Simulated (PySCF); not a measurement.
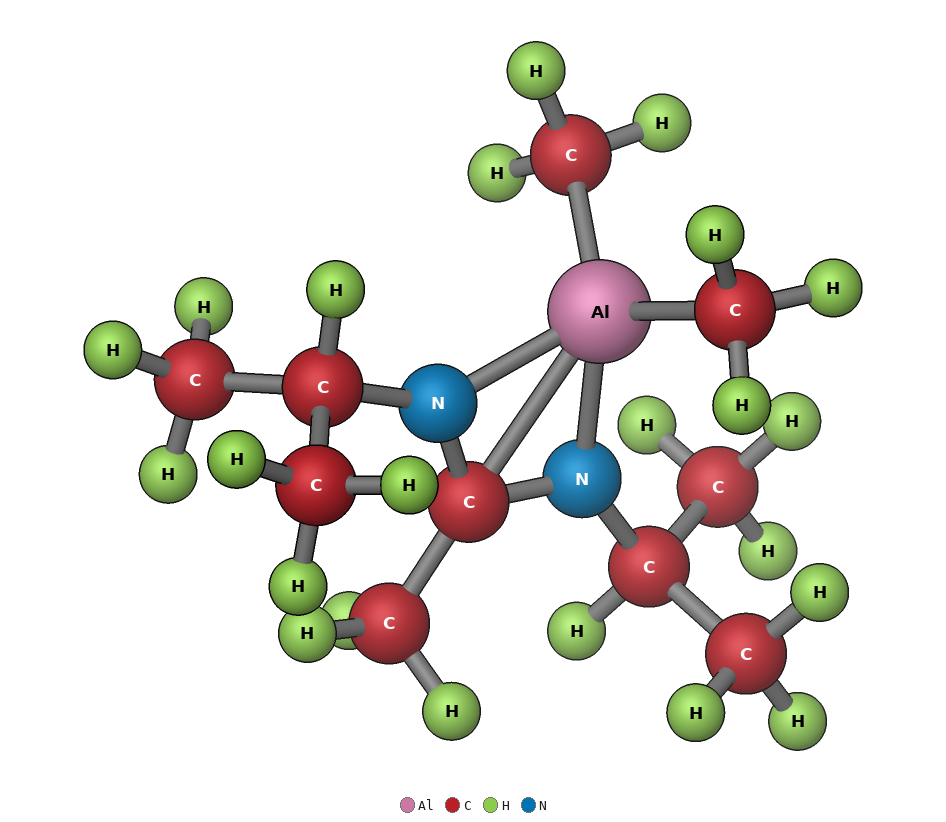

Computed geometry: PBE0-D3(BJ)/def2-SVP optimisation. No frequency run is at hand to confirm it as a minimum. Properties computed with PBE/pcSseg-1 (pcSseg-2 on Al), gas phase (PySCF 2.14.0).

Q: What is the HOMO energy (Kohn–Sham orbital)?

A: −4.97 eV.

Q: What is the dipole moment?

A: 3.56 D.

Q: Estimate the HOMO–LUMO gap.

A: 4.21 eV.

Cost: the PBE/pcSseg-1 Al:pcSseg-2 NMR shielding run behind this (36 atoms in its input) took 2.8 min of wall time on 2 threads of Intel Xeon Platinum 8259CL, with a peak memory of 2.4 GiB. The host was shared with other jobs.
